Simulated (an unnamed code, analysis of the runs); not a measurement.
# linear Ag chain: one bond drawn out, part 4 of 4

How fast does the current decay across a gap in a linear Ag chain?

unnamed code; DFT PBEsol, plane waves, PAW; relaxation of a chain's period (the session's first sound run).

So far, conductance of the junction (G₀): step 4 (transmission between the leads, stretch of the bond -0.2 Å) 0.996; step 7 (stretch of the bond 0.7 Å) 0.889; step 8 (stretch of the bond 1.2 Å) 0.635; step 9 (stretch of the bond 1.8 Å) 0.293; step 11 (stretch of the bond 2.5 Å) 0.0813.

## (12) Transmission, stretch of the bond 3.3 Å (continued)

Level of this step: DFT PBEsol, plane waves, PAW; transmission of a junction in a chain (unnamed code).

Transmission, one spin against energy, zero at the Fermi level:

```tsv
energy (eV)	transmission, one spin
-2.000	5.5e-5
-1.790	1.1e-5
-1.615	0
-1.405	0
-1.195	0
-0.985	0.00230
-0.810	0.00482
-0.600	0.00697
-0.390	0.00927
-0.215	0.0128
-0.005	0.0158
0.205	0.0159
0.415	0.0159
0.590	0.0172
0.800	0.0206
1.010	0.0263
1.185	0.0323
1.395	0.0409
1.605	0.0511
1.815	0.0640
```

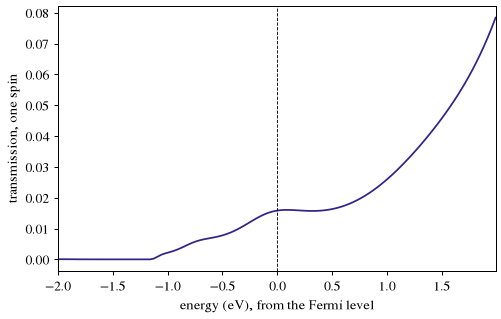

Transmission, one spin against energy.

The conductance is 0.0157 G₀, with 1 channel a spin open in the lead. The conductance is 0.19 times that of the last run that gave one. The lead's Hamiltonian steps by 4.9 meV, which the program lets pass, though it counts in the error estimate.

## (13) Transmission between the leads, stretch of the bond 4.2 Å

The bond is now opened by 4.2 Å, the other bonds kept.

The cell differs from the one that the last finished run ended in (c 34.450 → 35.350 Å).

The input, input.yaml:

```yaml
crystal:
  lattice:
    - [7.5, 0.0, 0.0]
    - [0.0, 7.5, 0.0]
    - [0.0, 0.0, 35.3497076544]
  atoms:
    - { symbol: Ag, position: [0.5, 0.5, 0.0] }
    - { symbol: Ag, position: [0.5, 0.5, 0.073432261] }
    - { symbol: Ag, position: [0.5, 0.5, 0.146864523] }
    - { symbol: Ag, position: [0.5, 0.5, 0.220296784] }
    - { symbol: Ag, position: [0.5, 0.5, 0.293729045] }
    - { symbol: Ag, position: [0.5, 0.5, 0.367161307] }
    - { symbol: Ag, position: [0.5, 0.5, 0.559406432] }
    - { symbol: Ag, position: [0.5, 0.5, 0.632838693] }
    - { symbol: Ag, position: [0.5, 0.5, 0.706270955] }
    - { symbol: Ag, position: [0.5, 0.5, 0.779703216] }
    - { symbol: Ag, position: [0.5, 0.5, 0.853135477] }
    - { symbol: Ag, position: [0.5, 0.5, 0.926567739] }
kpoints:
  mp_grid: { grid: [1, 1, 4] }
scf:
  occupations: { method: fermi_dirac, width: 0.05 }
hamiltonian:
  xc: pbesol
output:
  transmission:
    e_range: [-2, 2]
    de: 0.035
    kmesh: [1, 1]
    reduced_basis: true
    leads: [[11, 0]]
  dos: { projected: true, e_range: [-4, 3] }
  write_potential: true
  write_density: true
  volumetric_format: npy
```

The run is started by

```console
$ dft run input.yaml --threads 4 --pin off --max-ram 8192MiB --backend cpu --events-out ev --progress --plain --runs-dir out
```

Numbers of over 12 decimals in the logs are rounded to 6 here.

Output:

```text
[...]
Crystal: 12 atoms, lattice volume = 1988.421 Å³
Basis set: ecut = 420 eV, 38911 PW (Γ)
Bands: 137, of which v1, the nominal top of the filled ones, is band 114 counted from 1 (113 counted from 0)
Symmetry: 16 space group operations
[...]
k-points: 3 of 4
[...]
basis      : 497 plane waves across, 45 finite elements along
  points     : 1, standing for a mesh of 1 x 1
[...]
filled         : 26.6 meV over the level at which it is neutral
    channels       : 1.000000e0 a spin
[...]
junction   : crystal 0 to crystal 0, -0.60 to 32.15 Å
    transmission   : 2.343267e-3 a spin
[...]
conductance    : 3.2208e11 S/m² at 300 K (3.2209e11 on every other energy)
[...]
resistance     : 3.0976e0 Ω µm² beyond half of each lead's own
[key lines of the parts left out:]
SCF converged after 9 iterations
Free energy (F): -90245.203660 eV
Fermi energy:    -2.814462 eV
```

It took 44 s on 4 threads of Arm Neoverse V2, shared host; peak memory 3.5 GiB.

The conductance is 0.00234 G₀, with 1 channel a spin open in the lead. The conductance is 0.15 times that of the last run that gave one. The lead's Hamiltonian steps by 4.9 meV, which the program lets pass, though it counts in the error estimate.

## (14) The series together

Times are for 4 threads of Arm Neoverse V2, shared host. Results by setting:

```tsv
no.	stretch of the bond (Å)	conductance at 300 K (G₀)	time	memory (GiB)
1	-0.2	0.9956	33 s	3.1
2	0.3	0.9840	33 s	3.1
3	0.7	0.8886	45 s	3.1
4	1.2	0.6355	36 s	3.2
5	1.8	0.2926	38 s	3.3
6	2.5	0.08135	43 s	3.3
7	3.3	0.01574	44 s	3.4
8	4.2	0.002338	44 s	3.5
```

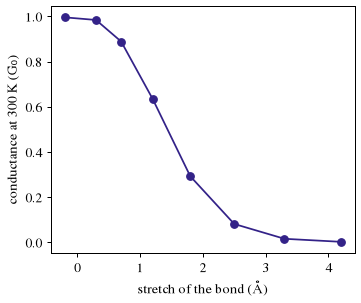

The series as plots.

The runs together. The transmission by energy, zero at the Fermi level:

```tsv
energy (eV)	-0.2	0.3	1.2	1.8	3.3	4.2
-2.000	2.48	2.02	0.0857	0.00913	5.5e-5	3.1e-6
-1.510	0	0	0	0	0	0
-0.985	0.896	0.814	0.199	0.0633	0.00230	2.8e-4
-0.495	0.986	0.964	0.486	0.186	0.00783	0.00104
-0.005	0.996	0.984	0.637	0.294	0.0158	0.00234
0.485	0.996	0.982	0.596	0.267	0.0162	0.00269
1.010	0.998	0.987	0.659	0.332	0.0263	0.00500
1.500	0.999	0.991	0.738	0.426	0.0458	0.0101
```

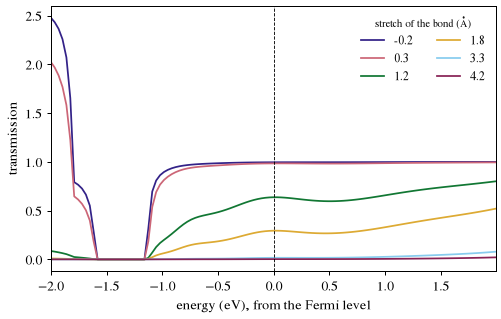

Transmission against energy.

## (15) The trend

This step: exponential fit of the tunnelling conductance (analysis of the runs above).

A straight line through the logarithm tests for exponential decay.

Table of conductance of the junction by stretch of one bond:

```tsv
stretch of one bond (Å)	conductance of the junction (G₀)
1.800	0.293
2.500	0.0813
3.300	0.0157
4.200	0.00234
```

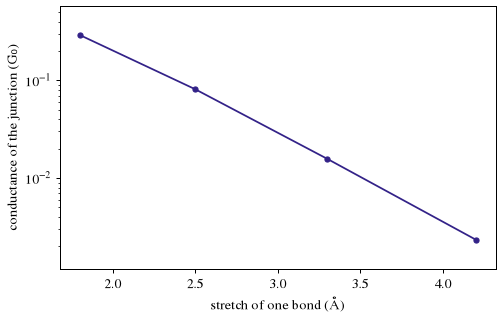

Conductance of the junction against stretch of one bond.

Least-squares line through the logarithm of the conductance of the junction (ln values against stretch of one bond). The fit:

```tsv
slope	intercept	r.m.s. residual	points
-2.02	2.472	0.05689	4
```

By hand, from the two widest gaps: β = ln(0.0157 / 0.00234) / 0.9 Å = 2.12 per Å. With G ∝ exp(−2κd), κ = 1.059 Å⁻¹, and a flat barrier of ħ²κ²/2m = 3.81 eV·Å² × κ² = 4.28 eV would give it.

## (16) Results

| Item | Value |
| --- | --- |
| conductance, bond stretched by -0.2 Å | 0.996 G₀ |
| conductance, bond stretched by 0.3 Å | 0.984 G₀ |
| conductance, bond stretched by 0.7 Å | 0.889 G₀ |
| conductance, bond stretched by 1.2 Å | 0.635 G₀ |
| conductance, bond stretched by 1.8 Å | 0.293 G₀ |
| conductance, bond stretched by 2.5 Å | 0.0813 G₀ |
| conductance, bond stretched by 3.3 Å | 0.0157 G₀ |
| conductance, bond stretched by 4.2 Å | 0.00234 G₀ |
| mean slope of −ln G over the 4 widest gaps | 2.02 per Å, one decade in 1.14 Å |

**Reading.** The conductance falls from 0.996 G₀ to 0.00234 G₀ as the bond goes from -0.2 to 4.2 Å of stretch. If the last points tunnel through a flat barrier, the slope of 2.02 per Å, fitted over the 4 widest gaps, answers to an apparent barrier of 3.9 eV; this is no work function, since the chain's confinement and orbital character enter. The other bonds were kept at the relaxed length, so the jump to contact of a real chain is absent. Transport is coherent and elastic here: the atoms are frozen, so scattering by vibrations plays no part. The lead's cell of one atom keeps the chain straight and evenly spaced; a zigzag or dimerised form may lie lower.

[Logs are printed without paths, hosts, clocks, repeated set-up lines and the standing remarks that a program may print on its own settings, such as how far it seeks lower states.]

[Hosts, paths, dates, database ids (printed as entryN), source tags and the programs' standing remarks are cut or masked in the printed files.]
